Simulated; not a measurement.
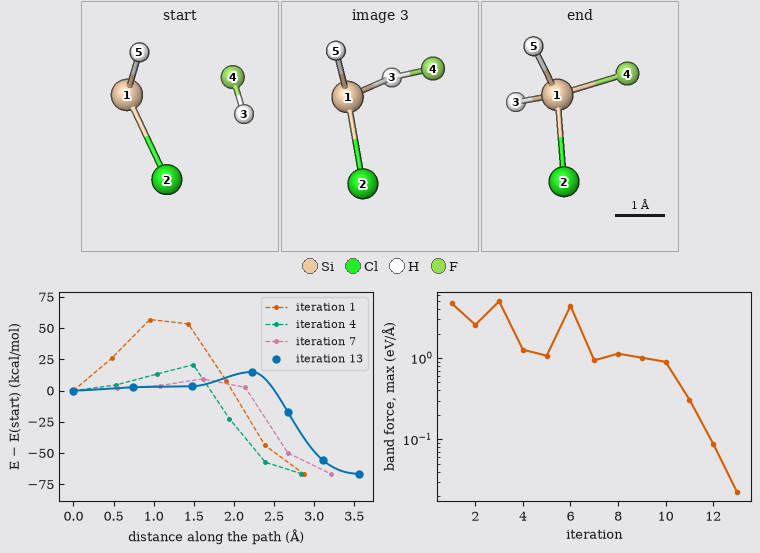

A nudged-elastic-band calculation for SiH2ClF, made up of SiHCl and HF. Images are numbered from 0 (start) to 6 (end). The plot follows the band through its iterations. A ball-and-stick model, seen at a tilt.

All numbers below come from an electronic-structure code, RKS PBE0-D4/def2-SVP. Run with 5 movable images; climbing image.

How did the profile develop, and is the result final?

Answer. The run is converged, with reservations. The band converged in 13 iterations. The largest component of the band force went from 4.7 to 0.022 eV/Å. The climbing image converged on the top of the path. Its curvatures weren't checked. The largest force component is 0.21 eV/Å at the start and 0.88 eV/Å at the end; unless such forces sit on atoms held in place, that end is no minimum, and the barrier measured from it can be far off. The first iteration put the highest image at 56.9 kcal/mol. The highest point, image 3, lies 15.0 kcal/mol above the start and 81.4 kcal/mol above the end; the end is at −66.5 kcal/mol relative to the start.

Limits of the set-up: the start holds two separate molecules, 2.3 Å apart at their closest, whose relative position is a soft coordinate.

The run took about 110 core-seconds on a shared host.
